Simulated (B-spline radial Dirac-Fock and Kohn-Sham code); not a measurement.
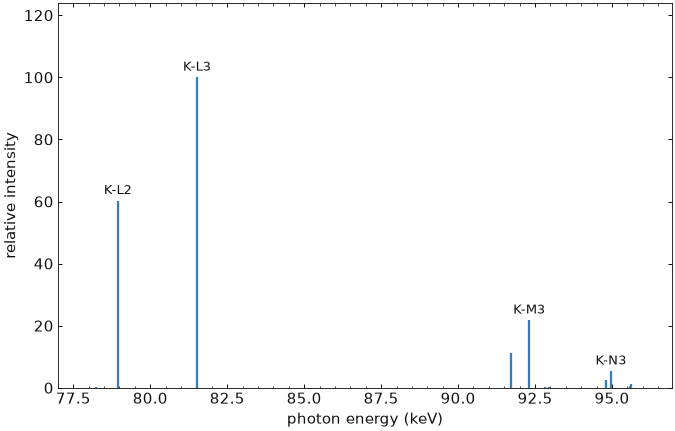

X-ray emission lines that fill a K (1s) hole, as sticks. Multiplet splitting by the open shell is left out. Level of theory: independent-particle rates on relativistic LDA orbitals of the hole state (multipoles to L = 3), energies from Dirac–Fock ΔSCF; calculated with a radial B-spline solver.

> Identify the element. It is a free neutral atom.

Astatine (At, Z = 85): the strongest line is K-L3 (Kα1) at 81.51 keV, and the next K-L2 (Kα2) at 78.94 keV.

> What are the natural width, lifetime and fluorescence yield of the K hole?

Width 67.7 eV, lifetime 0.00972 fs, fluorescence yield 0.973. The recommended width for the element is 70.0 eV (Campbell and Papp).
